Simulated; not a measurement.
# Ta(110) / 3.5 Å vacuum / W(110): current against voltage, part 2 of 2

Aim: the current through Ta(110) / 3.5 Å vacuum / W(110) against voltage, with the density solved under bias.

unnamed code; plane-wave DFT, PBE, PAW files; density and current solved under bias between two reservoirs (Landauer), atoms on ideal sites.

So far: The structure; Current against voltage.

**2. Current against voltage (continued)**

Table of Hartree potential energy less that at 0 V, planar mean by z:

| z (Å) | 0.3 V (eV) | -0.3 V (eV) | 0.6 V (eV) | -0.6 V (eV) |
| --- | --- | --- | --- | --- |
| 5 | 0.136 | -0.135 | 0.276 | -0.273 |
| 10 | 0.140 | -0.138 | 0.285 | -0.279 |
| 15 | 0.134 | -0.132 | 0.272 | -0.266 |
| 20 | 0.117 | -0.119 | 0.237 | -0.242 |
| 25 | 0.110 | -0.118 | 0.215 | -0.241 |
| 30 | 0.0905 | -0.0908 | 0.164 | -0.166 |
| 35 | -0.0654 | 0.0693 | -0.133 | 0.145 |
| 40 | -0.123 | 0.123 | -0.242 | 0.246 |
| 45 | -0.137 | 0.138 | -0.273 | 0.274 |
| 50 | -0.154 | 0.154 | -0.305 | 0.306 |
| 55 | -0.157 | 0.159 | -0.312 | 0.317 |
| 60 | -0.109 | 0.110 | -0.217 | 0.218 |

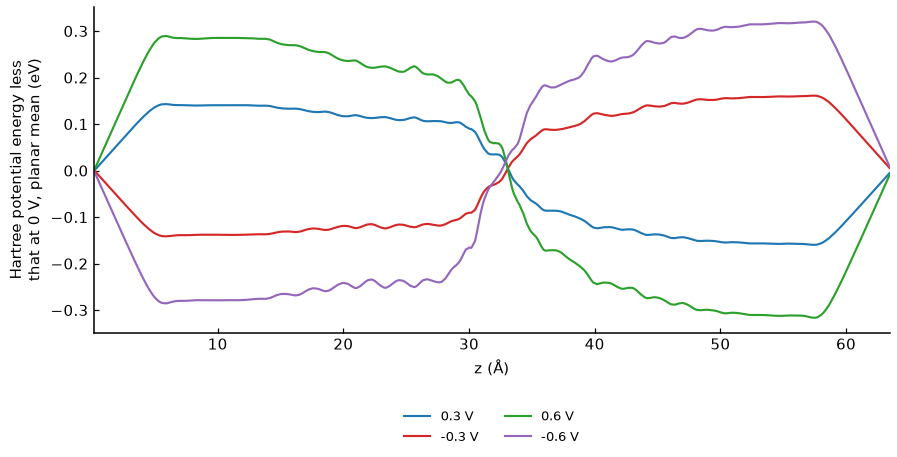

Hartree potential energy less that at 0 V, planar mean against z.

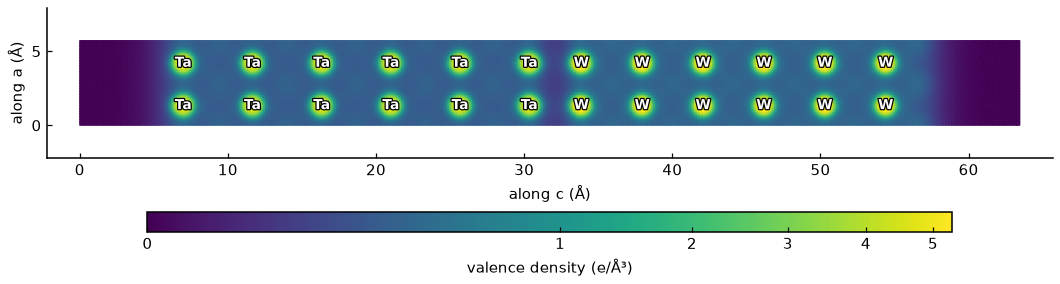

Valence density in the ca plane at fractional y = 0.000, with atoms of Ta and W within 0.2 Å of it. It is the smooth field of the valence electrons, not physical close to the nuclei. The map starts off the cell's origin, so that atoms lie inside it. The colour scale is stretched toward low values.

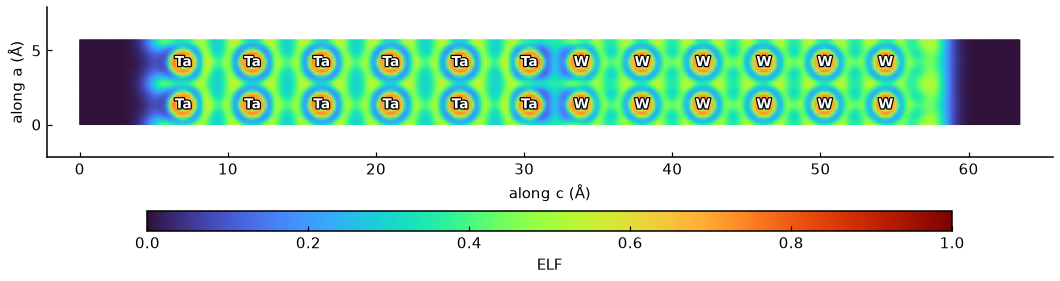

ELF in the ca plane at fractional y = 0.000, with atoms of Ta and W within 0.2 Å of it. It is the smooth field of the valence electrons, not physical close to the nuclei. The map starts off the cell's origin, so that atoms lie inside it.

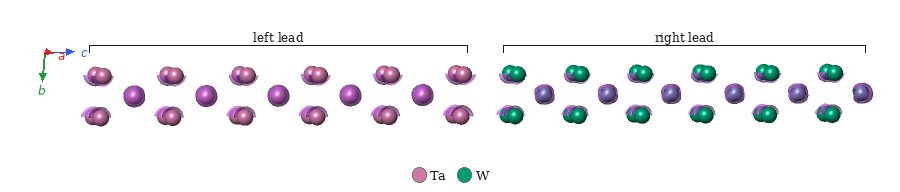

Surface of ELF = 0.69.

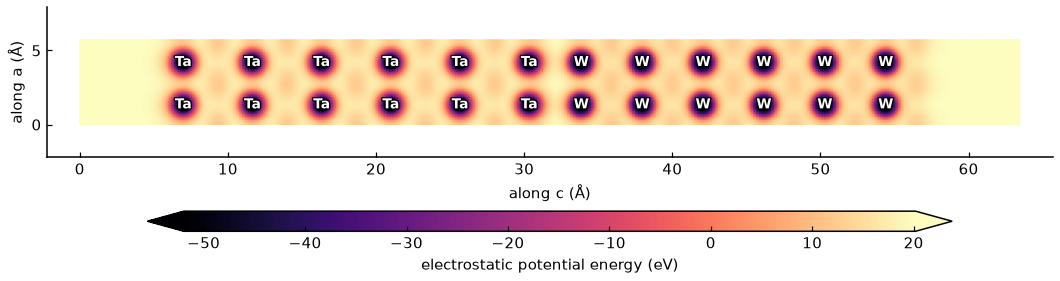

Electrostatic potential energy in the ca plane at fractional y = 0.000, with atoms of Ta and W within 0.2 Å of it. With pseudopotentials it is smooth inside the atoms' cores, unlike the true potential. The map starts off the cell's origin, so that atoms lie inside it.

The biased cycles converged, and the potential of a lead differs from one period to the next by at most 99 meV, more than the few hundredths of an eV wanted.

By hand: at 0.6 V the transmission averages 0.258 per spin between −V/2 and V/2, so I ≈ G0 T V = 7.748×10⁻⁵ S × 0.258 × 0.6 V = 1.2e-5 A, against 1.2e-5 A from the program's sum.

**3. Slope of the curve**

This step: plane-wave DFT, PBE, PAW files; density and current solved under bias between two reservoirs (Landauer), differences of the sweep.

dI/dV by differences against bias:

| bias (V) | dI/dV by differences (G0 a cell) |
| --- | --- |
| -0.450 | 0.285 |
| -0.150 | 0.227 |
| 0.150 | 0.249 |
| 0.450 | 0.264 |

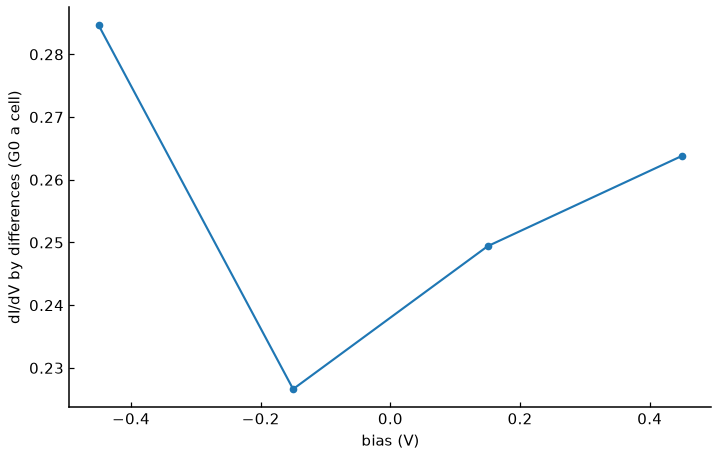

dI/dV by differences against bias.

Rectification, by row:

| \|V\| (V) | I(+V) / \|I(-V)\| |
| --- | --- |
| 0.3 | 1.101 |
| 0.6 | 1.004 |

**4. Results**

* conductance at 0 V: 2.4e14 S/m²
* current density at -0.6 V: -1.54e14 A/m²
* current density at -0.3 V: -6.83e13 A/m²
* current density at 0.3 V: 7.52e13 A/m²
* current density at 0.6 V: 1.55e14 A/m²
* voltage drop at 0.6 V: 0.473 V

**Reading.** The junction passes 1.5e14 A/m² at 0.6 V and has a conductance of 2.4e14 S/m² at 0 V. With 0.23 G0 per surface cell the junction lies between tunnelling and contact. 78.8 % of the bias falls between the cuts in the two leads at 0.6 V, the rest at the reservoirs. From 0.3 to 0.6 V in size, I/V changes by a factor of 1.0 on the positive branch (near linear) and 1.1 on the negative one (near linear). At ±0.6 V the two directions differ by 0.38 % (17 % on the half mesh), too little to show a rectification. The leads' potential fails to repeat by up to 99 meV, more than the few hundredths of an eV wanted. On every other k-point the current differs by up to 12 % (at 0.6 V), so the mesh isn't converged. Spin-orbit coupling is left out, which matters for Ta and W. W(110) is stretched by 4.4 % in plane to fit Ta(110), at its own atomic volume.

Measured cost of a run of the study that this comes from (SCF and current under bias, PBE, Ta11W12, 23 atoms, k-mesh 7×7×1, cutoff 420 eV): 21 min on 4 threads of Arm Neoverse V2, shared host.

[Hosts, paths, dates, database ids (printed as entryN), source tags and the programs' standing remarks are cut or masked in the printed files.]
